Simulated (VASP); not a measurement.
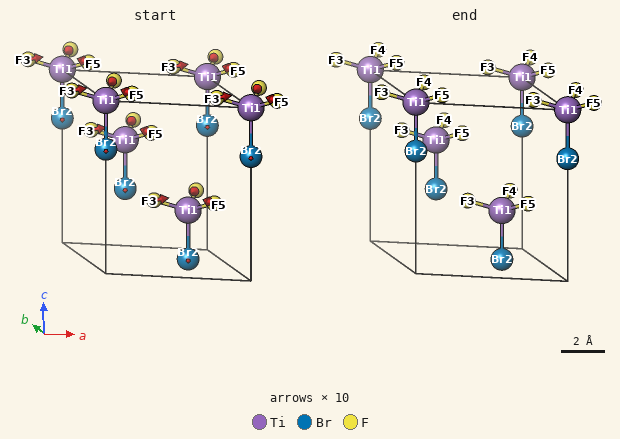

The structure of solid TiBrF₃ (a generated structure, set up in R3m) before (left) and after (right) a relaxation, at one scale. The red arrows give the displacements (the part carried along by the change of the cell is left out), magnified 10 times.

Style: ball-and-stick. Shown: the conventional cell (3 times the calculation's cell), slightly off an axis. Lengths and directions refer to the drawn axes.

The run lets cell and atoms move.

Computed with Kohn-Sham DFT of a periodic cell, PBE, VASP PAW PBE potentials, recommended (VASP).

Input
```
SYSTEM = TiBrF3
PREC = Accurate ; ENCUT = 520
EDIFF = 1E-7 ; ISMEAR = 0
SIGMA = 0.03 ; LREAL = .FALSE.
LASPH = .TRUE. ; NELM = 120
ALGO = Normal ; ISIF = 3
LWAVE = .FALSE. ; LCHARG = .FALSE.
GGA = PE ; IBRION = 2
NSW = 60 ; EDIFFG = -0.005
POTIM = 0.3 ; KPAR = 4
```

Launched with:
```bash
cat potpaw_PBE.64/Ti_sv/POTCAR potpaw_PBE.64/Br/POTCAR potpaw_PBE.64/F/POTCAR > POTCAR
mpirun -np 4 vasp_std > vasp.out
```

### Describe what moved and what it gained.

The relaxation stopped without meeting its thresholds, so the last structure isn't shown to be converged. Over 59 geometry steps the energy falls by 28.2 meV per cell of the calculation. Largest force component: 0.0038 eV/Å at the start, 0.0092 eV/Å at the end. Pressure: 0.65 GPa at the start and 0.00 GPa at the end. The largest moves relative to the cell, 0.077 Å, are those of F3, F4 and F5. F4 goes along [−1 −2 0]. Largest moves by element: F 0.077 Å, Br 0.023 Å, Ti 0.002 Å. The drawn cell changes as follows: a = b 6.944 → 7.264 Å (+4.6 %), c 8.267 → 8.181 Å (−1.0 %); the volume changes by +8.3 %. The space group stays R3m (No. 160).

Timing: the PBE cell relaxation behind this (5 atoms in its input) lasted 7.1 min of wall time on 4 MPI ranks of Intel Xeon 6975P-C (Granite Rapids). The host was shared with other jobs.
